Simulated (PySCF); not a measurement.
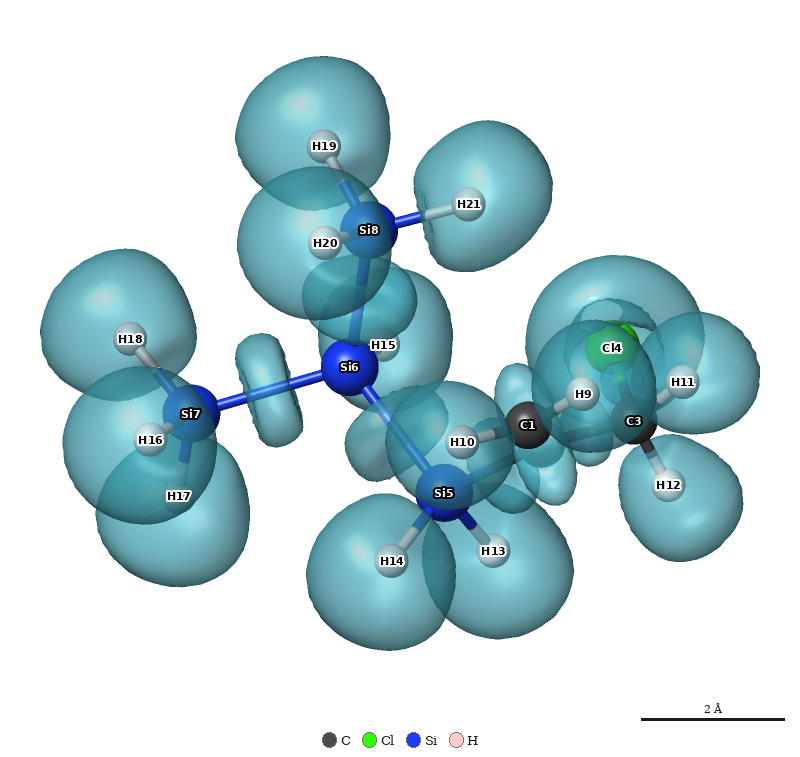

Figure 1: C3H13ClSi4. Isosurface of the electron localisation function at 0.8 (cyan), seen at a tilt. Core shells and regions of very low density are left out.

Geometry: GFN2-xTB.

The calculation used PBE0/pcSseg-1, SCF density, gas phase, non-relativistic in PySCF 2.14.0.

```json
{"atom": "C", "x (Å)": "1.8604", "y (Å)": "0.8230", "z (Å)": "1.6525"}
{"atom": "C", "x (Å)": "1.9173", "y (Å)": "0.0799", "z (Å)": "0.5570"}
{"atom": "C", "x (Å)": "2.9108", "y (Å)": "0.3808", "z (Å)": "-0.5116"}
{"atom": "Cl", "x (Å)": "2.0637", "y (Å)": "0.5824", "z (Å)": "-2.0770"}
{"atom": "Si", "x (Å)": "0.6977", "y (Å)": "-1.3264", "z (Å)": "0.1985"}
{"atom": "Si", "x (Å)": "-1.2420", "y (Å)": "-0.4372", "z (Å)": "-0.7511"}
{"atom": "Si", "x (Å)": "-3.1295", "y (Å)": "-1.6249", "z (Å)": "-0.0830"}
{"atom": "Si", "x (Å)": "-1.4233", "y (Å)": "1.8594", "z (Å)": "-0.3913"}
{"atom": "H", "x (Å)": "2.5236", "y (Å)": "1.6569", "z (Å)": "1.8296"}
{"atom": "H", "x (Å)": "1.1534", "y (Å)": "0.6085", "z (Å)": "2.4359"}
{"atom": "H", "x (Å)": "3.4688", "y (Å)": "1.3002", "z (Å)": "-0.3282"}
{"atom": "H", "x (Å)": "3.6022", "y (Å)": "-0.4517", "z (Å)": "-0.6507"}
{"atom": "H", "x (Å)": "1.4490", "y (Å)": "-2.3092", "z (Å)": "-0.5928"}
{"atom": "H", "x (Å)": "0.4574", "y (Å)": "-1.9678", "z (Å)": "1.5002"}
{"atom": "H", "x (Å)": "-1.1287", "y (Å)": "-0.6479", "z (Å)": "-2.2135"}
{"atom": "H", "x (Å)": "-3.3384", "y (Å)": "-1.5143", "z (Å)": "1.3634"}
{"atom": "H", "x (Å)": "-3.0479", "y (Å)": "-3.0574", "z (Å)": "-0.3763"}
{"atom": "H", "x (Å)": "-4.3657", "y (Å)": "-1.1520", "z (Å)": "-0.7101"}
{"atom": "H", "x (Å)": "-2.5001", "y (Å)": "2.4722", "z (Å)": "-1.1728"}
{"atom": "H", "x (Å)": "-1.7304", "y (Å)": "2.1307", "z (Å)": "1.0176"}
{"atom": "H", "x (Å)": "-0.2071", "y (Å)": "2.6117", "z (Å)": "-0.6969"}
```

What do the ELF domains correspond to?

The ELF exceeds this value in two regions between bonded C–C atoms (shared pairs), one region between bonded C–Cl atoms (shared pairs), one region between bonded C–Si atoms (shared pairs), three regions between bonded Si–Si atoms (shared pairs), 13 regions around hydrogen nuclei and one ring or bowl of non-bonding electrons around Cl.

Values along some short contacts:
C–C (1.33 Å): the ELF peaks at about 0.90 between the atoms; a short, multiple covalent bond. C–Cl (1.79 Å): the ELF peaks at about 0.90 between the atoms (a shared electron pair).

Time and hardware: the PBE0/pcSseg-1 NMR shielding run behind this (21 atoms in its input) took 51 s of wall time on one thread of Intel Xeon 6975P-C, with a peak memory of 1.1 GiB. The host was shared with other jobs, which can slow a run.
